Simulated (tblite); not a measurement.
# Run report: CH4OSn, frequency calculation

System: CH4OSn, SMILES O=[CH][SnH3].
Method: GFN2-xTB, R-SCC (tblite 0.8.0).

The geometry was optimised with GFN2-xTB.

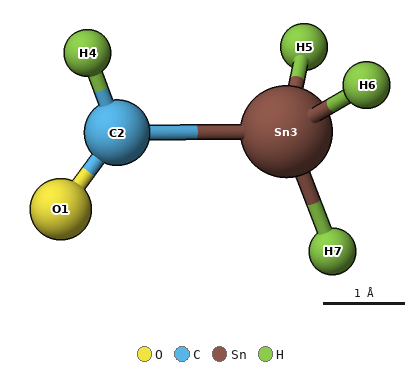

The structure as given in the input (ball-and-stick view, seen at a tilt; atoms are numbered from 1 in the order of the input). Sticks mark near contacts. Bond lengths as drawn: C–H 1.10 Å, C–O 1.19 Å, C–Sn 2.21 Å and H–Sn 1.67 Å.

### Input (job.py)
```python
# GFN2-xTB harmonic vibrations
import json
import numpy as np
from tblite.interface import Calculator
from tblite.interface import symbols_to_numbers
from ase.data import atomic_masses

symbols = list(map(str, np.loadtxt("input.xyz", skiprows=2, usecols=0, dtype=str, ndmin=1)))
numbers = np.array(symbols_to_numbers(symbols))
positions = np.loadtxt("input.xyz", skiprows=2, usecols=(1, 2, 3), ndmin=2) / 0.5291772

calc = Calculator("GFN2-xTB", numbers, positions, charge=0, uhf=0)
calc.set("verbosity", 0)
calc.set("accuracy", 0.01)
sp = calc.singlepoint()
h = 0.005  # bohr
n = positions.size
H, D = np.zeros((n, n)), np.zeros((n, 3))
for a in range(n):
    g, d = [], []
    for sign in (1, -1):
        x = positions.ravel().copy()
        x[a] += sign * h
        calc.update(x.reshape(-1, 3))
        y = calc.singlepoint()
        g.append(y.get('gradient').ravel())
        d.append(y.get('dipole'))
    H[a], D[a] = (g[0] - g[1]) / (2 * h), (d[0] - d[1]) / (2 * h)
mass = np.repeat(atomic_masses[numbers], 3)
H = (H + H.T) / 2 / np.sqrt(np.outer(mass, mass))
# project out translations and rotations
com = positions - atomic_masses[numbers] @ positions / atomic_masses[numbers].sum()
T = [np.tile(v, len(numbers)) for v in np.eye(3)] + [np.cross(com, v).ravel() for v in np.eye(3)]
U, sv, _ = np.linalg.svd((np.array(T) * np.sqrt(mass)).T)
Q = U[:, (sv > 1e-3 * sv.max()).sum():]
w, V = np.linalg.eigh(Q.T @ H @ Q)
freq = np.sign(w) * np.sqrt(np.abs(w)) * 5140.487
inten = (((Q @ V).T / np.sqrt(mass)) @ D) ** 2
inten = inten.sum(axis=1) * 974.88
print(f"E = {sp.get('energy'):.8f} Eh, max gradient {np.abs(sp.get('gradient')).max():.2e} Eh/bohr")
print("mode   frequency/cm^-1   IR/(km/mol)")
for i, (v, s) in enumerate(zip(freq, inten), 1):
    print(f"{i:4d} {v:14.2f} {s:14.3f}")
zpe = freq[freq > 0].sum() / 2 / 219474.63
print(f"imaginary modes: {(freq < -10).sum()}, zero-point energy {zpe:.6f} Eh = {zpe * 2625.4996:.4f} kJ/mol")
out = {k: np.asarray(sp.get(k)).tolist() for k in ("energy", "gradient", "charges", "dipole", "orbital-energies", "orbital-occupations")}
out.update(symbols=symbols, positions=(positions * 0.529177210903).tolist(), frequencies=freq.tolist(), intensities=inten.tolist(), zpe=zpe)
json.dump(out, open("results.json", "w"))
```

### File input.xyz
```
7

O      0.292805    -2.206685     0.514226
C     -0.399975    -1.295287     0.201853
Sn     0.284418     0.783660    -0.114601
H     -1.484169    -1.431094     0.040688
H     -0.081890     1.303857    -1.661964
H     -0.530792     1.840788     0.893901
H      1.919592     1.004771     0.125888
```

Run on 1 thread of Intel Xeon @ 2.70GHz, 189 GiB of memory available, shared host.

Run as:
```bash
python job.py
```

### Log
```
E = -10.26730590 Eh, max gradient 1.21e-05 Eh/bohr
mode   frequency/cm^-1   IR/(km/mol)
   1          68.71          8.563
   2         214.27         18.278
   3         304.65         33.331
   4         338.80         22.607
   5         533.46        118.906
   6         648.37        557.118
   7         687.88        146.725
   8         723.72        134.479
   9         776.19          8.170
  10        1312.78        162.046
  11        1541.48        339.926
  12        1765.53        633.630
  13        1778.49        436.737
  14        1808.34        552.078
  15        2731.00        163.499
imaginary modes: 0, zero-point energy 0.034705 Eh = 91.1176 kJ/mol
```

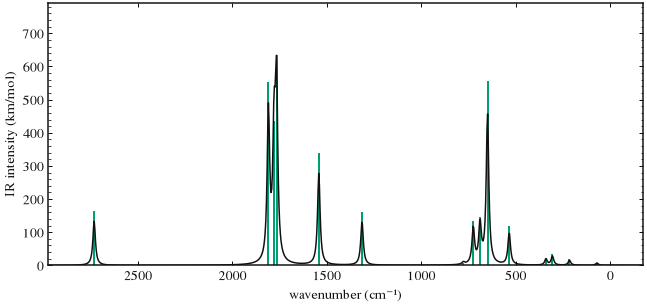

Harmonic infrared spectrum, unscaled: sticks (degenerate modes added up, dark ones marked on the axis) with a Lorentzian envelope of 16 cm⁻¹ full width, scaled to the tallest stick. 15 modes from 69 to 2731 cm⁻¹, none imaginary. The strongest line is at 1766 cm⁻¹ (634 km/mol). All modes, in cm⁻¹ (km/mol): 69 (8.6), 214 (18.3), 305 (33), 339 (23), 533 (119), 648 (557), 688 (147), 724 (134), 776 (8.2), 1313 (162), 1541 (340), 1766 (634), 1778 (437), 1808 (552), 2731 (163).

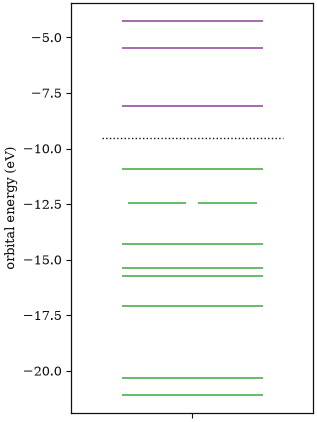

Orbital energies near the frontier; the dotted line parts filled from empty levels, and levels within 0.02 eV of each other stand side by side. Highest filled −10.91 eV, lowest empty −8.10 eV, 2.81 eV apart.

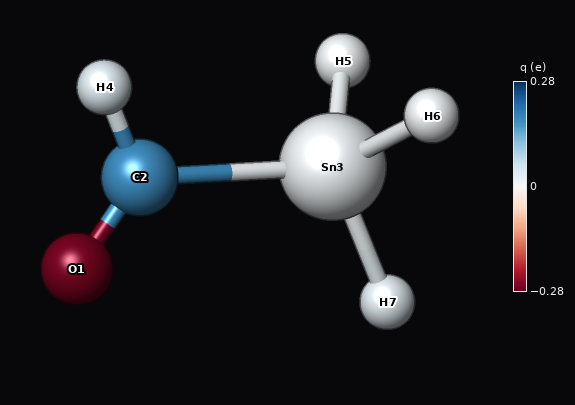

Mulliken charges, as the colour of each atom (ball-and-stick view, seen at a tilt; atoms are numbered from 1 in the order of the input). By element: O −0.27, C +0.17, Sn +0.01 and H +0.01 to +0.03 e.

### Key numbers

```csv
quantity,value
outcome,converged
total energy,−10.267306 hartree
basis functions,21
largest force,0.001 eV/Å
HOMO,−10.91 eV
LUMO,−8.10 eV
zero-point energy,0.034705 hartree
dipole moment,1.61 D
"wavenumbers, lowest and highest",69 and 2731 cm⁻¹
peak memory,0.067 GiB
```

Time and hardware: the tblite run behind this (7 atoms in its input) took 0.26 s (wall time) on one thread of Intel Xeon at 2.7 GHz. The machine was shared with other jobs, which can slow a run.
